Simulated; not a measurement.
# AlGaAs2: a single-point run

Aim: a sound single-point run of AlGaAs2. The structure is shown as the input types it. The cell is built on a prototype (ordering on rocksalt) and needn't be the phase found in nature.

Method: density functional or hybrid calculation with the settings of its input, plane waves (as first typed).

### 1 The starting structure

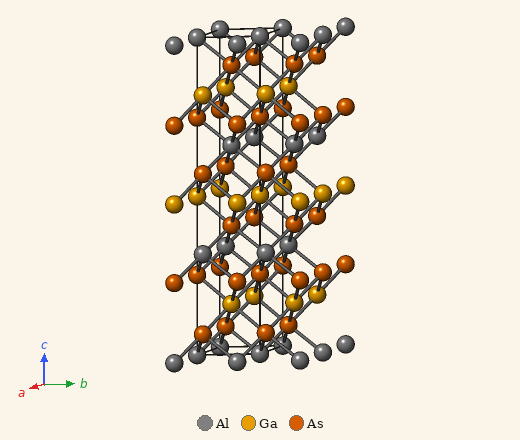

The starting structure, seen slightly off an axis (aluminium grey, gallium amber, arsenic orange). 2×2×1 cells are drawn. Atoms on the faces are drawn again on the opposite ones. The cell drawn here is the conventional one.

Structure file:

```cif
data_structure
_symmetry_space_group_name_H-M 'P 1'
_symmetry_Int_Tables_number 1
_cell_length_a 6.5946
_cell_length_b 6.5946
_cell_length_c 6.5946
_cell_angle_alpha 32.737
_cell_angle_beta 32.737
_cell_angle_gamma 32.737
_cell_volume 74.60
loop_
_atom_site_label
_atom_site_type_symbol
_atom_site_fract_x
_atom_site_fract_y
_atom_site_fract_z
_atom_site_occupancy
Al1 Al 0.00000 0.00000 0.00000 1
Ga1 Ga 0.50000 0.50000 0.50000 1
As1 As 0.25225 0.25225 0.25225 1
As2 As 0.74775 0.74775 0.74775 1
```

### 2 Running it

The input, input.yaml:

```yaml
crystal:
  lattice:
    - [1.8584258963, 1.0729626915, 6.2356433369]
    - [-1.8584258963, 1.0729626915, 6.2356433369]
    - [0.0, -2.145925383, 6.2356433369]
  atoms:
    - { symbol: Al, position: [1.0, 0.0, 0.0] }
    - { symbol: Ga, position: [0.5, 0.5, 0.5] }
    - { symbol: As, position: [0.2522549748, 0.2522549748, 0.2522549748] }
    - { symbol: As, position: [0.7477450252, 0.7477450252, 0.7477450252] }
kpoints:
  mp_grid: { grid: [6, 6, 6] }
hamiltonian:
  xc: r2scan
scf:
  occupations: { method: fermi_dirac, width: 0.02 }
  n_extra_bands: 5
  max_iter: 3
output:
  forces: true
  stress: true
  eigenvalues: true
```

Launch:

```console
> dft run input.yaml --threads 4 --pin off --max-ram 3686MiB --backend cpu --events-out ev --progress --plain --runs-dir out
```

The program printed:

```text
Warning: RAYON_NUM_THREADS=4 ignored (pool sized by the plan → 4); use --threads N
basis.fft_grid_basis auto: the FFT boxes are laid along the combinations [[1, 0, -1], [0, 1, -1], [0, 0, 1]] of the cell's own vectors, 3.717, 3.717 and 6.595 Å long. The dense box has 30×30×50 points. Along the cell's own vectors, as sized, it would have 50×50×50, 2.78 times as many. Of the 12 symmetry operations that the crystal satisfies within crystal.symmetry.tolerance (time reversal apart; of a slab, those that keep its plane) the dense box along the cell's own vectors carries 12, and the one as laid loses 8 of those. basis.fft_grid_basis: typed keeps the cell's own vectors: state it where this run's energies or levels are differenced outside the engine with another run's, or held beside a run that keeps those vectors.
scf.n_extra_bands = 5 over 23 filled bands (N_el = 46.0): the run solves 28 bands
Engine: dft, aarch64-unknown-linux-gnu
Pseudopotentials: kind: paw
Pseudopotential: Al, paw, valence charge 3, recommended cutoff 500 eV (meta_gga), Al.paw
Pseudopotential: Ga, paw, valence charge 13, recommended cutoff 500 eV (meta_gga), Ga.paw
Pseudopotential: As, paw, valence charge 15, recommended cutoff 500 eV (meta_gga), As.paw
Functional definition: r2SCAN
  parameter k0 = 0.174
  parameter k1 = 0.065
  parameter a1 = 4.9479
  exchange = r2scan_x(k0 = k0, k1 = k1, a1 = a1)
  correlation = r2scan_c
Crystal: 4 atoms, lattice volume = 74.604 Å³
Basis set: ecut = 500 eV, 1895 PW (Γ), FFT grids on a1−a3, a2−a3, a3, exchange–correlation on 120×120×200 points (64 copies of the dense FFT grid, shifted against one another)
Bands: 28, of which v1, the nominal top of the filled ones, is band 23 counted from 1 (22 counted from 0)
Symmetry: 12 space group operations
Space group: R-3m (ITA 166), of the structure as read, at distance tolerance 4.2e-5 Å
k-points: 32 of 216
Non-local potential: Al, projectors of the file, l = 0: 2, l = 1: 2, l = 2: 1
Non-local potential: Ga, projectors of the file, l = 0: 2, l = 1: 2, l = 2: 3, l = 3: 1
Non-local potential: As, projectors of the file, l = 0: 2, l = 1: 2, l = 2: 3, l = 3: 1
PAW form: soft (Blöchl's): semilocal exchange-correlation on the pseudo side does not see the compensation charge
PAW frozen core: Al, regenerated for the run's functional (the file was generated under x = pbe(κ = 0.804, μ = 0.2195149727645171), c = pbe(β = 0.06672455060314922))
PAW frozen core: Ga, regenerated for the run's functional (the file was generated under x = pbe(κ = 0.804, μ = 0.2195149727645171), c = pbe(β = 0.06672455060314922))
PAW frozen core: As, regenerated for the run's functional (the file was generated under x = pbe(κ = 0.804, μ = 0.2195149727645171), c = pbe(β = 0.06672455060314922))
PAW one-centre angular grid: Al, 302 points (default); XC on 160 Gauss nodes
PAW one-centre angular grid: Ga, 590 points (default); XC on 160 Gauss nodes
PAW one-centre angular grid: As, 590 points (default); XC on 160 Gauss nodes
Initial density: superposition of atomic densities (neutral atoms: chi_scale 0, normalization atom), corrected by the library's trained network
Initial wavefunctions: pseudopotential atomic-orbital guess
Functional: x = r2scan, c = r2scan; τ floored in thin density (d = 2e-4 eV/Å³)
SCF iter   1: F=—  HF=-14060.337505 eV  |F-HF|=—  |Δ(HF+E_count)|=         —  Δρ=6.16e-3  dr2=2.25e-2  dr2_τ=8.27e-3  ethr=1.77e-3  ⟨swp⟩=3.8  Hψ=8029  notcnv=0
preconditioner: auto → Kerker (q_TF=auto, 2.517 Å⁻¹)  [metal: Δε(μ)=0.018 eV  Ē_g=13.183 eV  σ=0.020 eV  W_gap=0.22  n_scr=22 (ndim 8)  ℏωp=21.9 eV  f_vac=0.000  D(μ)=2.80/eV (n_scr^D=28)]
SCF iter   2: F=—  HF=-14060.395276 eV  |F-HF|=—  |Δ(HF+E_count)|=   5.78e-2  Δρ=3.06e-3  dr2=8.76e-3  dr2_τ=4.20e-5  ethr=4.90e-5  ⟨swp⟩=3.0  Hψ=5188  notcnv=0
SCF iter   3: F=—  HF=-14060.394242 eV  |F-HF|=—  |Δ(HF+E_count)|=   1.03e-3  Δρ=1.97e-3  dr2=3.46e-3  dr2_τ=1.62e-5  ethr=1.90e-5  ⟨swp⟩=2.4  Hψ=4589  notcnv=0
Error: did not converge after 3 iterations: dr2 = 3.46e-3 (threshold 1.00e-7), under the density mixer `msr1`, which `scf.mixing.algorithm: auto` chose by the deck's other keys (type `scf.mixing.algorithm: msr1` to keep it); raise `scf.max_iter`, which need not help a stalled SCF, or adjust the mixing (`scf.mixing`) or, under a smearing, its width (`scf.occupations.width`, in either direction: another width is another result); this SCF holds its density and magnetisation to the symmetry operations that it keeps, and cannot end on a state that breaks one of them: if the state sought breaks one, re-run with `crystal.symmetry.detect: false`, without `crystal.symmetry.time_reversal: true`, on a non-collinear deck whose state breaks time reversal, with `crystal.symmetry.time_reversal: false` beside it (there exact exchange or a DFT+U term alone can polarise the run; a magnetic state wants starting moments), where the deck allows it (that run may end on another state, and need not converge either); this run sums exchange and correlation on more points than the dense box has (`basis.xc_grid`), where a deck that converges on the dense box may not converge: try another level (where the key is left out runs that use forces, runs that use the stress, dielectric runs by a finite field, finite-displacement phonons, runs of phonons.displacement_patterns under a GGA or a meta-GGA, phonons by method: dfpt, dielectric runs by the response, runs on support functions, runs on PAW files under a meta-GGA or a hybrid on one, runs at kind: all_electron or under a hybrid on a GGA, runs under a text's formulas of a gradient, and runs on PAW files that evaluate rPW86 or Becke's exchange or LYP's correlation can take a finer level, which can go by the root key accuracy; a number is taken as typed), or, where it is served, `1`, the dense box, on which forces and the stress change with where the atoms sit on the grid; a lower level also moves a field's Born charges, by the response (dielectric, § Limitations, in the input reference) or by a finite field; under a meta-GGA, try another mixer (`scf.mixing.algorithm: anderson` or `broyden`); mind that the stability of the state on which such a run converges can go unchecked at the default of `scf.lower_state_search`; see `basis.xc_grid`, Limitations — the other mixer that `auto` picks from is left to try (`scf.mixing.algorithm: broyden`); it can need more iterations, either can converge an SCF that the other leaves open, and the two can end on different states; the input reference at `scf.mixing.algorithm` says more, and from which start to try it
```

Wall time 3.6 s (4 threads of Arm Neoverse N1, shared host); peak memory 0.54 GiB.

### 3 Diagnosis

The SCF did not converge in 3 cycles. The density residual dr2 fell from 0.0225 to 0.00346 eV (threshold 1.0e-7) and was still falling. Its last energy is not a result.

In the input, scf.max_iter is 3. The cap on SCF cycles is too low for this system: the loop was cut off before the input and output densities agreed.

What to do: delete scf.max_iter (the default then holds).

### 4 Again, with the input mended

Besides the cure, the input differs in output requests.

Changes to input.yaml since step 2:

```diff
@@ -17,3 +17,2 @@
   n_extra_bands: 5
-  max_iter: 3
 output:
@@ -22 +21,5 @@
   eigenvalues: true
+  write_density: true
+  write_potential: true
+  elf: true
+  volumetric_format: npy
```

Launch:

```console
> dft run input.yaml --threads 4 --pin off --max-ram 3686MiB --backend cpu --events-out ev --progress --plain --runs-dir out
```

The main lines of its log:

```text
[...]
Basis set: ecut = 500 eV, 1895 PW (Γ), FFT grids on a1−a2, a2, −a2+a3, exchange–correlation on 120×200×120 points (64 copies of the dense FFT grid, shifted against one another)
[...]
k-points: 32 of 216
[...]
SCF iter   1: F=—  HF=-14060.338499 eV  |F-HF|=—  |Δ(HF+E_count)|=         —  Δρ=6.22e-3  dr2=2.32e-2  dr2_τ=8.26e-3  ethr=1.77e-3  ⟨swp⟩=6.4  Hψ=3841  notcnv=0
preconditioner: auto → Kerker (q_TF=auto, 2.517 Å⁻¹)  [metal: Δε(μ)=0.018 eV  Ē_g=13.183 eV  σ=0.020 eV  W_gap=0.22  n_scr=22 (ndim 8)  ℏωp=21.9 eV  f_vac=0.000  D(μ)=2.80/eV (n_scr^D=28)]
SCF iter   2: F=—  HF=-14060.395288 eV  |F-HF|=—  |Δ(HF+E_count)|=   5.68e-2  Δρ=3.05e-3  dr2=8.72e-3  dr2_τ=4.32e-5  ethr=5.04e-5  ⟨swp⟩=2.9  Hψ=2102  notcnv=0  defer=19
[...]
SCF iter   7: F=—  HF=-14060.393470 eV  |F-HF|=—  |Δ(HF+E_count)|=   1.81e-7  Δρ=1.63e-5  dr2=3.06e-7  dr2_τ=2.13e-9  ethr=7.37e-9  ⟨swp⟩=2.0  Hψ=1124  notcnv=0  defer=19
SCF iter   8: F=-14060.393471 eV  HF=-14060.393471 eV  |F-HF|=7.08e-9  |Δ(HF+E_count)|=   1.37e-7  Δρ=3.48e-6  dr2=2.60e-8  dr2_τ=1.08e-10  ethr=2.17e-10  ⟨swp⟩=11.2  Hψ=5782  notcnv=0
[...]
SCF converged after 8 iterations
Free energy (F): -14060.393471 eV
[...]
E sigma→0 (E₀):  -14060.391522 eV
[...]
Fermi energy:    9.852695 eV
[...]
  P = ⅓ Tr σ = 0.0921 GPa (0.921 kbar)
[...]
```

It took 6.5 s on 4 threads of Arm Neoverse N1, shared host; peak memory 0.61 GiB.

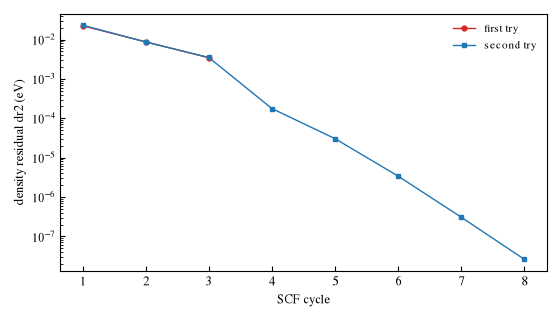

Residuals of both tries.

Axes a, b and c in the maps are those of this run's conventional cell (a, b, c = 3.717, 3.717, 18.707 Å).

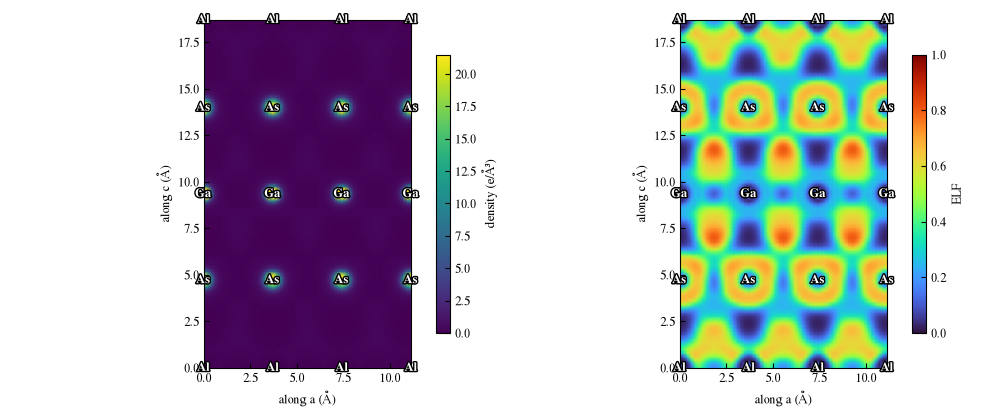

Density (left) and ELF (right) in a lattice plane of the grid's cell (edges 3.72 and 18.71 Å, at 0.000 of the third edge), which holds Al and Ga and As. Only atoms in the plane are labelled; the density scale stops at 21.50 e/Å³. Both are smooth fields of the valence electrons: close to the nuclei they are not physical.

Maxima of ELF outside the ion cores: 0.81 on the Al–As line, 1.3 Å from Al; 0.70 on the As–Ga line, 1.1 Å from As.

### 5 Outcome

| quantity | value |
| --- | --- |
| first try | not converged, 3 SCF cycles |
| cause | too low a cap on iterations |
| second try | converged, 8 SCF cycles |
| energy (zero set by the potentials) | -14060.3935 eV |
| pressure | 0.09 GPa |
| gap on the mesh | none (metal on this mesh) |
| largest force | 0.034 eV/Å |

The mended input goes through in 8 SCF cycles. The largest force in the second run is 0.034 eV/Å, so the atoms are close to their relaxed places.
